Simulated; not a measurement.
A series of calculations on AlH3

### Relaxation

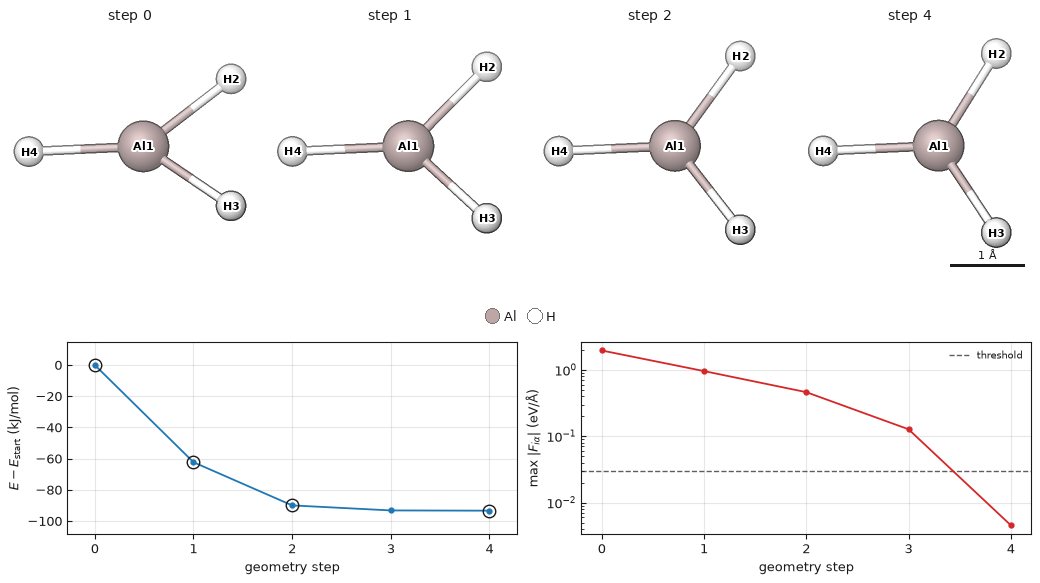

Frames of a relaxation of AlH$_{3}$, marked on the history of the run. A ball-and-stick model, seen from a free direction.

The run was meant to prepare an end point of a later path (reaction) calculation, from a guessed geometry; whether the relaxed structure still is that end point isn't judged here.

The calculation used an electronic-structure code, RKS BHLYP/6-31G*.

Input file:
```yaml
crystal:
  periodic: [false, false, false]
  atoms:
    - { symbol: Al, position_ang: [0.211696, 0.000299, 0.12243] }
    - { symbol: H, position_ang: [0.767085, -2.9e-05, 1.561949] }
    - { symbol: H, position_ang: [1.735873, -9.6e-05, -0.117507] }
    - { symbol: H, position_ang: [-1.145453, -0.000174, -0.660772] }
basis:
  gaussian: { orbitals: "6-31G*" }
hamiltonian:
  xc: { name: BHLYP }
relax:
  f_tol: 0.03
  max_steps: 50
output:
  orbitals: {}
```

Command:
```bash
dft run input.yaml --threads 1 --pin off --max-ram 2048MiB --backend cpu --events-out ev --progress --plain --runs-dir out
```

Question: Describe the path.

Answer: The largest moves after the best rigid fit, 0.45 Å, are those of H2 and H3. By element the largest moves are H 0.45 Å, Al 0.21 Å. Near-neighbour distances that change, for instance: Al1–H2 1.543 → 1.579 Å, Al1–H4 1.567 → 1.579 Å. Among the angles between lasting bonds that change: H2–Al1–H3 77.8° → 120.0°, H2–Al1–H4 141.1° → 120.0°. The energy falls by 93.3 kJ/mol in 4 geometry steps. The largest force component goes from 2 to 0.0046 eV/Å. The run took 4.6 s on 1 thread of Intel(R) Xeon(R) Platinum 8375C CPU @ 2.90GHz (Ice Lake), on a shared host, peak memory 0.1 GiB. From step 0 to 1: H atoms move most (0.20 Å), energy −62.2 kJ/mol. From step 1 to 2: H atoms move most (0.19 Å), energy −27.7 kJ/mol. From step 2 to 4: H atoms move most (0.07 Å), energy −3.38 kJ/mol.

### Relaxation

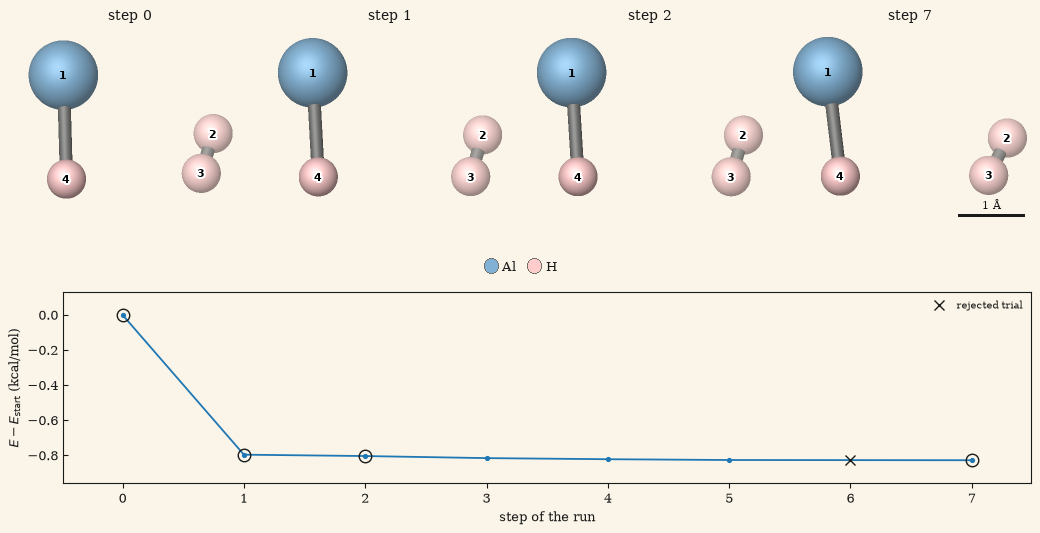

Frames of a relaxation of AlH3, marked on the history of the run. Style: ball-and-stick. Shown at a tilt.

The run was meant to prepare an end point of a later path (reaction) calculation, from a guessed geometry; whether the relaxed structure still is that end point isn't judged here.

These are results of RKS BHLYP/6-31G* in the program, not measurements. (no spin polarisation; force threshold 0.03 eV/Å; at most 50 steps)

### What happens along the run?

The atom that moves furthest after the best rigid fit is Al1 (0.28 Å). Largest moves by element: Al 0.28 Å, H 0.26 Å. Some distances before and after: H2–H3 0.706 → 0.737 Å, Al1–H4 1.661 → 1.656 Å. After 6 accepted moves (7 points after the start) the energy has fallen by 0.83 kcal/mol. Largest force component: 1.4 eV/Å at the start, 0.0031 eV/Å at the end. The line search rejected the trial step at point 6 of the run, counted from 0. The forces were under the threshold at step 2 (counted from 0), but the run went on from there. From step 0 to 1: Al1 moves most (0.19 Å), energy −0.80 kcal/mol. From step 1 to 2: Al1 moves most (0.02 Å), energy −0.01 kcal/mol. From step 2 to 7: H2 moves most (0.08 Å), energy −0.02 kcal/mol.

| step | E − E(0), kcal/mol | largest force component, eV/Å | note |
| --- | --- | --- | --- |
| 0 | 0.00 | 1.3718 |  |
| 1 | -0.80 | 0.0427 |  |
| 2 | -0.80 | 0.0099 |  |
| 3 | -0.82 | 0.0616 |  |
| 4 | -0.82 | 0.0913 |  |
| 5 | -0.83 | 0.0405 |  |
| 6 | -0.82 | 0.0724 | rejected |
| 7 | -0.83 | 0.0031 |  |

Limits of the set-up: the start holds two separate molecules, 2.5 Å apart at their closest, whose relative position is a soft coordinate and is computed without a dispersion correction.

### Path

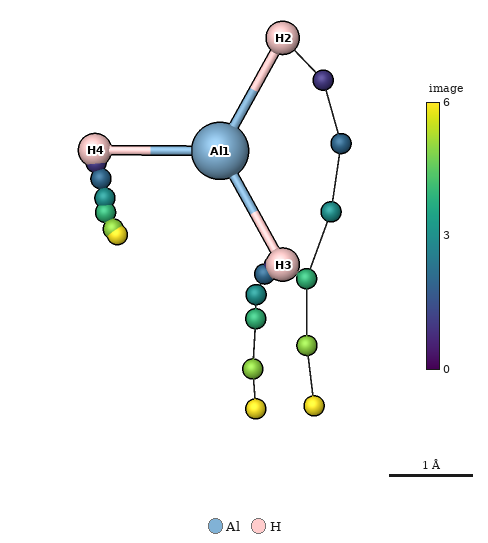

NEB run on AlH$_{3}$. Images are numbered from 0 (start) to 6 (end). The start is drawn whole; smaller spheres mark the moving atoms (H) in the later images, joined by lines and coloured by the number of the image. The picture is a ball-and-stick view, seen at a tilt.

These are results of RKS BHLYP/6-31G* in the program, not measurements. Set-up: 5 movable images; climbing image; force threshold 0.05 eV/Å; iteration limit 60; starting path through a guess of the saddle point.

Question: Describe the path and its energy.

Answer: Breaking: Al1–H2 (1.58 → 1.58 at the top → 3.30 Å), Al1–H3 (1.58 → 1.79 at the top → 3.15 Å). Forming: H2–H3 (2.73 → 1.38 at the top → 0.74 Å). The highest point, image 3, lies 3.17 eV above the start and 1.80 eV above the end; the end is at +1.37 eV relative to the start. The band converged in 8 iterations, with a climbing image at the top.

Cost: 25 s on 1 thread of Intel(R) Xeon(R) Platinum 8375C CPU @ 2.90GHz (Ice Lake) (shared host), peak memory 0.1 GiB.
